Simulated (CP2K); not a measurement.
**SiNH3Br (SMILES N[SiH]Br) at GFN1-xTB**

Aim: the vertical ionisation energy of SiNH3Br at GFN1-xTB, from 2 runs. 

Program for the calculation: CP2K 2026.2.

3 further runs of the same task are left out: 3 set aside as unsound or not needed.

### Step 1. Starting point

The species is SiNH3Br (6 atoms), meant as a doublet with charge 0. As SMILES, `N[SiH]Br`. The shape is that of a GFN2-xTB optimisation. This is one conformer, not always the lowest.

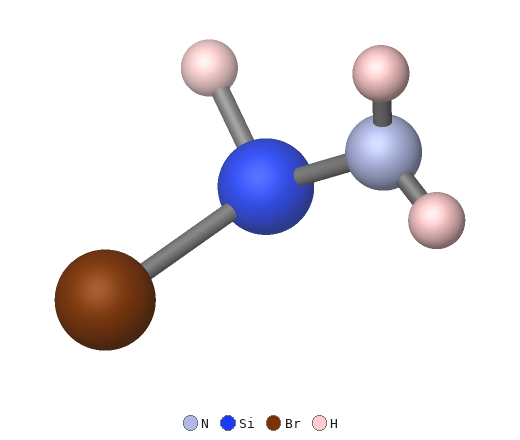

The structure, seen from a chosen angle (nitrogen light blue, silicon blue, bromine brown, hydrogen pink).

### Step 2. A single-point energy at GFN1-xTB

qs.inp

```
&GLOBAL
 PROJECT_NAME qs
 RUN_TYPE ENERGY
 PRINT_LEVEL MEDIUM
&END GLOBAL

&FORCE_EVAL
 METHOD QS
 &DFT
  MULTIPLICITY 2
  LSD T
  &QS
   METHOD XTB
   EPS_DEFAULT 1.0E-10
   &XTB
    GFN_TYPE 1
    CHECK_ATOMIC_CHARGES F
   &END XTB
  &END QS
  &POISSON
   PERIODIC NONE
   POISSON_SOLVER ANALYTIC
  &END POISSON
  ! SCF settings
  &SCF
   SCF_GUESS ATOMIC
   EPS_SCF 1.0E-07
   MAX_SCF 150
   &DIAGONALIZATION
    ALGORITHM STANDARD
   &END DIAGONALIZATION
   &MIXING
    METHOD BROYDEN_MIXING
    ALPHA 0.2
    NBUFFER 8
   &END MIXING
  &END SCF
  &PRINT
   &MOMENTS
    PERIODIC F
    REFERENCE COM
    MAX_MOMENT 1
   &END MOMENTS
   &MO ON
    ENERGIES T
    OCCUPATION_NUMBERS T
    NDIGITS 6
    &EACH
     QS_SCF 0
    &END EACH
    ADD_LAST NUMERIC
   &END MO
   &HIRSHFELD OFF
   &END HIRSHFELD
  &END PRINT
 &END DFT
 &SUBSYS
  ! box in angstrom
  &CELL
   ABC 13.1 12.8 13
   PERIODIC NONE
  &END CELL
  &COORD
   UNIT bohr
   N     -1.4127404     0.5711886    -1.0413147
   Si     0.0553501    -0.7569865     1.5095888
   Br     3.6015912    -2.9044524     0.4498493
   H     -0.9611714     2.3133271    -1.6652645
   H     -2.1627915    -0.4845825    -2.4312460
   H      0.8797431     1.2615245     3.1783871
  &END COORD
  &TOPOLOGY
   &CENTER_COORDINATES
   &END CENTER_COORDINATES
  &END TOPOLOGY
 &END SUBSYS
&END FORCE_EVAL
```

The run is started by

```bash
OMP_NUM_THREADS=1 cp2k.psmp qs.inp > qs.out
```

Log:

```text
CP2K| version string:                                       CP2K version 2026.2
[...]
 GLOBAL| Method name                                                        CP2K
[...]
 GLOBAL| Run type                                                         ENERGY
[...]
                             - Atoms:                                          6
[...]
                             - Spherical basis functions:                     28
[...]
 Number of electrons:                                                         10
[...]
     1 NoMix/Diag. 0.20E+00    0.0     0.34273716       -10.5281493980 -1.05E+01
[...]
    57 Broy./Diag. 0.20E+00    0.0     0.00000004       -10.5701720211  3.66E-08
  *** SCF run converged in    57 steps ***
[...]
 TB_DIPOLE| Moment [Debye]         -0.93959875       0.40805016      -0.55090666
 TB_DIPOLE| Derivative [a.u.]       0.00000000       0.00000000       0.00000000
[...]
 ENERGY| Total FORCE_EVAL ( QS ) energy [hartree]            -10.570172021147632
[...]
```

It took 0.42 s on 1 thread of Arm Neoverse V1, shared host.

### Step 3. The singlet cation, same level

gas.inp

```
&GLOBAL
   PROJECT_NAME gas
   RUN_TYPE ENERGY
   PRINT_LEVEL MEDIUM
&END GLOBAL

&FORCE_EVAL
   METHOD QUICKSTEP
   &DFT
      CHARGE 1
      &QS
         METHOD XTB
         EPS_DEFAULT 1.0E-10
         &XTB
            GFN_TYPE 1
            CHECK_ATOMIC_CHARGES F
         &END XTB
      &END QS
      &POISSON
         PERIODIC NONE
         POISSON_SOLVER ANALYTIC
      &END POISSON
      &SCF
         SCF_GUESS ATOMIC
         EPS_SCF 1.0E-07
         MAX_SCF 50
         &OT
            MINIMIZER DIIS
            PRECONDITIONER FULL_SINGLE_INVERSE
         &END OT
         &OUTER_SCF
            EPS_SCF 1.0E-07
            MAX_SCF 8
         &END OUTER_SCF
      &END SCF
      &PRINT
         &MOMENTS
            PERIODIC F
            REFERENCE COM
            MAX_MOMENT 1
         &END MOMENTS
         &MO_CUBES
            NLUMO 1
            NHOMO -1
            WRITE_CUBE F
         &END MO_CUBES
         &HIRSHFELD OFF
         &END HIRSHFELD
      &END PRINT
   &END DFT
   &SUBSYS
      &CELL
         ABC 13.1 12.8 13
         PERIODIC NONE
      &END CELL
      &COORD
         UNIT bohr
         N     -1.4127404     0.5711886    -1.0413147
         Si     0.0553501    -0.7569865     1.5095888
         Br     3.6015912    -2.9044524     0.4498493
         H     -0.9611714     2.3133271    -1.6652645
         H     -2.1627915    -0.4845825    -2.4312460
         H      0.8797431     1.2615245     3.1783871
      &END COORD
      &TOPOLOGY
         &CENTER_COORDINATES
         &END CENTER_COORDINATES
      &END TOPOLOGY
   &END SUBSYS
&END FORCE_EVAL
```

The run is started by

```bash
OMP_NUM_THREADS=1 cp2k.psmp -i gas.inp -o gas.out
```

Log:

```text
CP2K| version string:                                       CP2K version 2026.2
[...]
 GLOBAL| Method name                                                        CP2K
[...]
 GLOBAL| Run type                                                         ENERGY
[...]
                             - Atoms:                                          6
[...]
                             - Spherical basis functions:                     28
[...]
 Number of electrons:                                                         18
[...]
     1 OT DIIS     0.80E-01    0.0     0.18784041       -10.0060636708 -1.00E+01
[...]
    23 OT DIIS     0.80E-01    0.0     0.00000009       -10.1412116898 -5.77E-13
  *** SCF run converged in    23 steps ***
[...]
 TB_DIPOLE| Moment [Debye]         -5.16516739       4.12655960       0.45409894
 TB_DIPOLE| Derivative [a.u.]       0.00000000       0.00000000       0.00000000
[...]
 ENERGY| Total FORCE_EVAL ( QS ) energy [hartree]            -10.141211689819096
[...]
```

Wall time 0.54 s (1 thread of Arm Neoverse V1, shared host).

### Step 4. Results

At GFN1-xTB:

```
                                                  quantity         value
                             doublet SiNH3Br: total energy  -10.57017 Eh
doublet SiNH3Br: dipole moment (from atomic charges alone)        1.16 D
       doublet SiNH3Br: HOMO energy (highest over α and β)      -8.39 eV
                        doublet SiNH3Br: dispersion energy  -4.95 kJ/mol
                              singlet cation: total energy  -10.14121 Eh
                               singlet cation: HOMO energy     -17.44 eV
                         singlet cation: dispersion energy  -4.95 kJ/mol
        vertical ionisation energy (to the singlet cation)     11.673 eV
```

The vertical ionisation energy comes to 11.67 eV (1126 kJ/mol). Only the singlet of the ionised species was computed; a triplet could lie lower. xTB total energies overstate such differences by several eV unless an empirical shift is taken off; none is applied here. The dipole (doublet SiNH3Br) comes from point charges on the atoms alone, without atomic dipoles, so it is partial.
